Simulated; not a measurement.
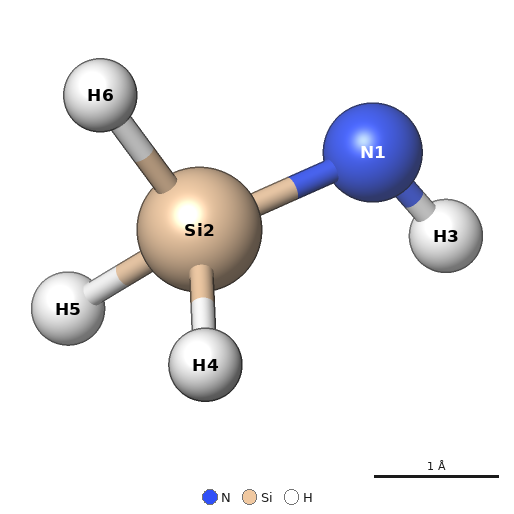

Orthographic view with a scale bar. State: charge −1, singlet. The geometry was computed by an optimisation with PBE0-D4/def2-TZVPD. No frequency run is at hand to confirm it as a minimum.

Reconstruct the coordinates (Å) as seen: x to the right, y up, z towards the viewer, origin at the mean of the atomic positions.

```xyz
6
H4NSi
N    1.14   0.63  -0.49
Si  -0.26   0.01   0.15
H    1.73  -0.04  -0.97
H   -0.21  -1.08   1.23
H   -1.32  -0.63  -0.77
H   -1.06   1.10   0.84
```

Cost: the PBE0-D4/def2-TZVPD run behind this (6 atoms in its input) took 10 s of wall time on 2 threads of Arm Neoverse V2. The host was shared, and the program was a development build.
